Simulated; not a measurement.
**SiF₄: density, localisation and related maps**

| atom | x (Å) | y (Å) | z (Å) |
| --- | --- | --- | --- |
| Si | 0.0000 | 0.0000 | 0.0000 |
| F | 0.9125 | 0.9125 | 0.9125 |
| F | 0.9125 | -0.9125 | -0.9125 |
| F | -0.9125 | 0.9125 | -0.9125 |
| F | -0.9125 | -0.9125 | 0.9125 |

Level of theory: DFT PBE, Gaussian basis def2-TZVP.

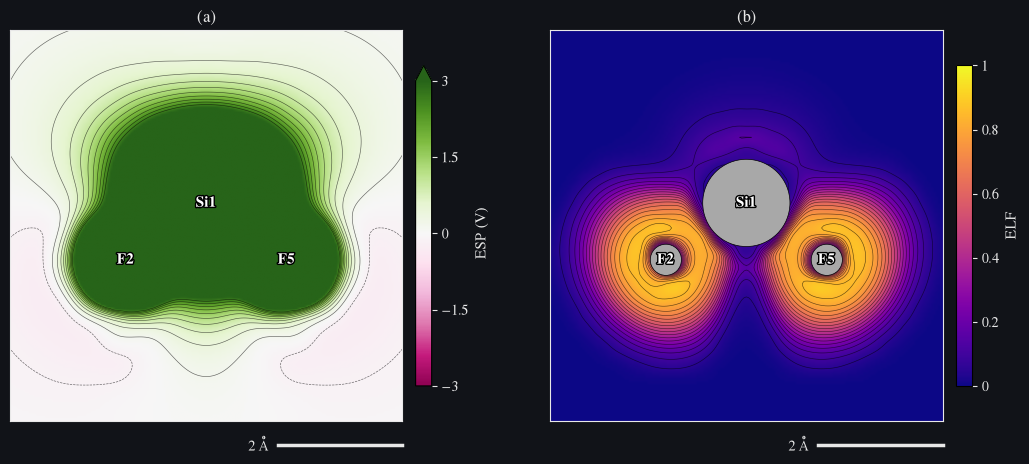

Figure 1. (a) electrostatic potential; (b) ELF on the plane of atoms F2, Si1 and F5. Grey discs cover the atomic cores in the ELF map.

Question: Describe what can be read from this map.

Answer: Atoms in the plane: Si and F. Si–F (1.58 Å): the ELF peaks at about 0.85 in the valence shell of F, 0.6 Å from its nucleus, and is about 0.55 at the midpoint. The ELF also peaks beside F2 and F5, away from the bonds: lone-pair regions. The potential has no marked negative region in this plane.

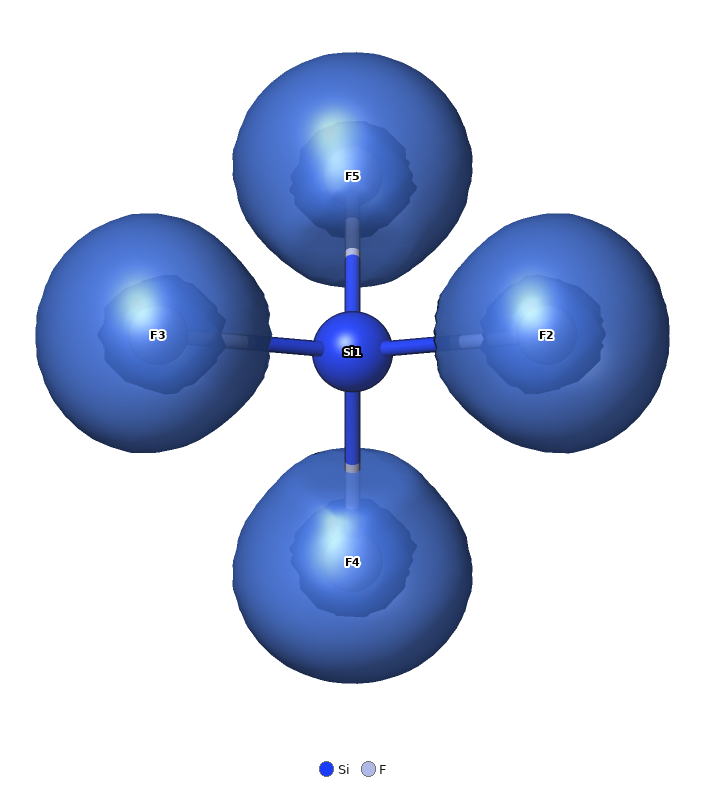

Figure 2. Isosurface of the electron localisation function at 0.75 (blue), seen from one side. Core shells and regions of very low density are left out.

Question: Describe the localisation domains.

Answer: At this value the surface marks out four regions wrapped around F (its lone pairs, merged into a ring or cap).

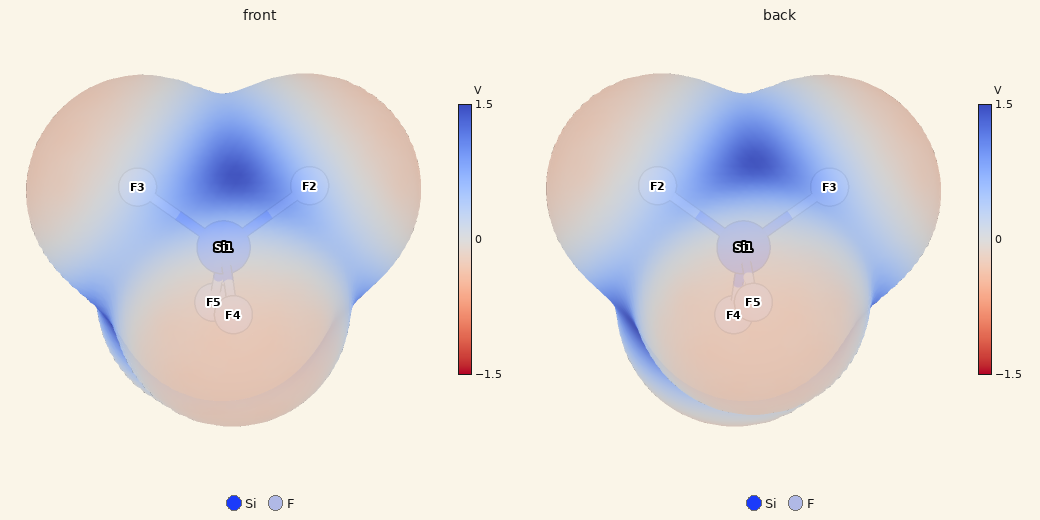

Figure 3. The molecular electrostatic potential painted on the density surface at 0.001 e/bohr³, seen from the front and from behind; red is negative and blue positive.

Question: Which sites attract a positive test charge, and which a negative one?

Answer: A positive charge is drawn to the negative regions and a negative charge to the positive ones. The most negative region (about −0.3 V) lies over F2, F3, F4 and F5, the most positive (about +1.4 V) over Si1.

Cost: the PBE relaxation behind this (5 atoms in its input) took 4.5 s of wall time on 4 threads of Arm Neoverse V1, with a peak memory of 0.26 GiB. The command was `dft run input.yaml --threads 4 --pin off --max-ram 8192MiB --backend cpu --events-out ev --progress --plain --runs-dir out`. The host was shared, so the time is rough. The program was a development build.
